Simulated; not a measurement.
**CH2BFO···CH4: density, localisation and related maps**

```xyz
11

B    -1.6051   -0.1545    0.3079
C     1.8332    0.1153    0.6331
O    -1.4518   -1.2339   -0.4444
C    -1.4837    0.1180   -1.1618
H     1.1826    0.6319    1.3391
F    -1.7568    0.1284    1.5737
H     2.7719   -0.1306    1.1283
H     2.0344    0.7643   -0.2190
H     1.3556   -0.8030    0.2915
H    -0.5339    0.3517   -1.6339
H    -2.3464    0.2123   -1.8146
```

The product side of a reaction path; geometry: PBE0-D4/def2-TZVP.

The calculation used RKS PBE0-D4/def2-TZVPP.

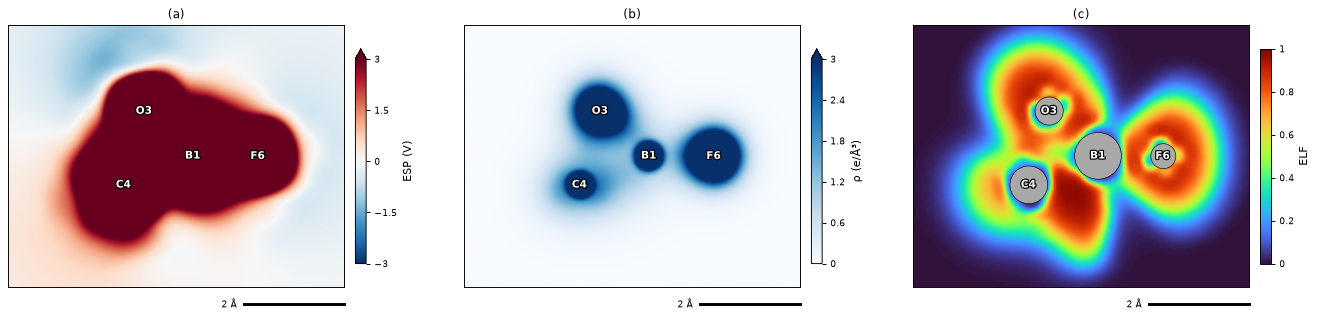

Figure 1. (a) molecular electrostatic potential; (b) electron density; (c) ELF on the plane of atoms O3, B1 and C4. Grey discs cover the atomic cores in the ELF map.

> What does the map show?

The section cuts through B, O, C and F sites. B–F (1.31 Å): the density is about 2.4 e/Å³ at the midpoint; the ELF peaks at about 0.85 between the atoms (a shared but strongly polarised pair). B–O (1.32 Å): the density is about 2.3 e/Å³ at the midpoint; the ELF peaks at about 0.85 between the atoms (a short, strongly polar bond). C–B (1.50 Å): ρ is about 1.4 e/Å³ halfway; the ELF peaks at about 0.90 between the atoms, as expected for a covalent bond. C–O (1.53 Å): ρ is about 1.5 e/Å³ halfway, with its minimum of 1.4 e/Å³ about 0.6 Å from C; the ELF peaks at about 0.75 between the atoms: a shared but strongly polarised pair. The ELF also peaks beside F6 and O3, away from the bonds: lone-pair regions. Outside the dense part of the complex the potential is most negative (−1.4 V) near O3.

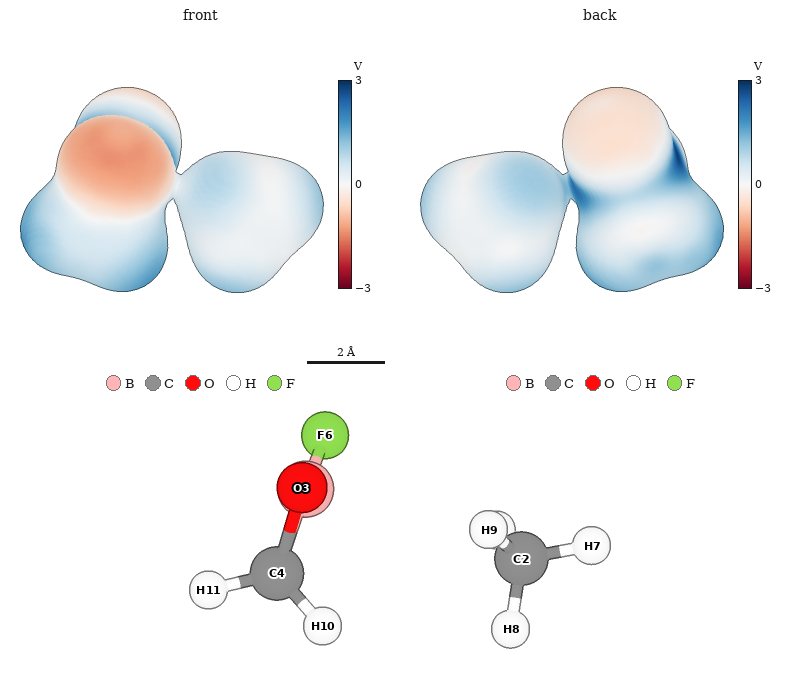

Figure 2. The electrostatic potential painted on the density surface at 0.004 e/bohr³, seen from the front and from behind; the colour scale runs from red (negative) to blue (positive). The bare structure is drawn below in the same view.

> Describe the electrostatic potential map.

The most negative region (about −1.3 V, or −30 kcal/mol for a unit charge) lies over O3, the most positive (about +2.5 V, or +58 kcal/mol for a unit charge) over B1. O3 is a likely acceptor of a hydrogen bond.

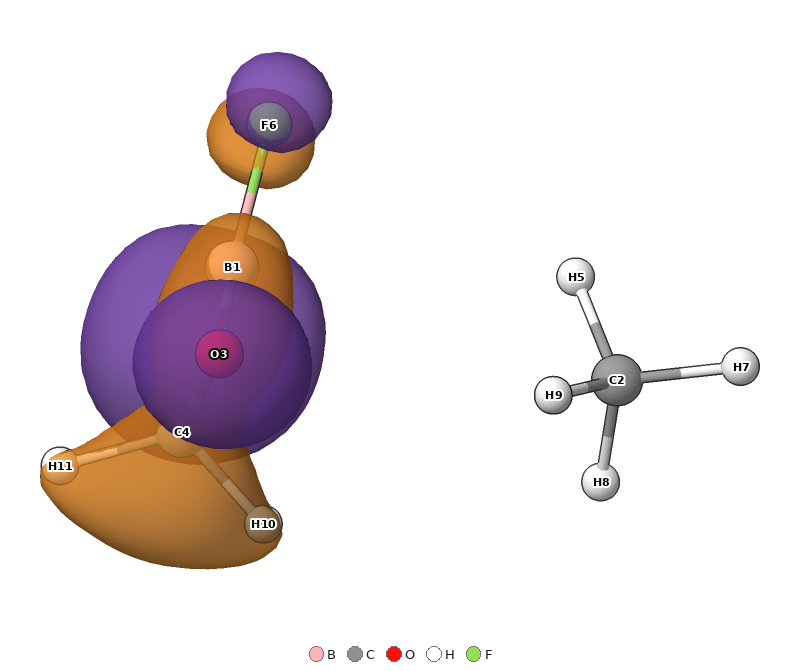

Figure 3. The HOMO at ±0.15 Å⁻³ᐟ² (orange and purple are the two phases), seen across its widest extent.

> Describe this orbital and give its energy.

Its weight (Hirshfeld) is mainly on C4 (about 35 %), O3 (about 30 %), B1 (about 20 %) and F6 (about 5 %). Its energy is −8.62 eV.

Time and hardware: a run of the PBE0-D4/def2-TZVPP calculation behind this (11 atoms in its input) took 2.1 s of wall time on 4 threads of Arm Neoverse V1. The command was `dft run in.yaml --threads 4 --pin off --events-out ev --progress --plain --max-ram 9574MiB`. The host was shared, and the program was a development build.
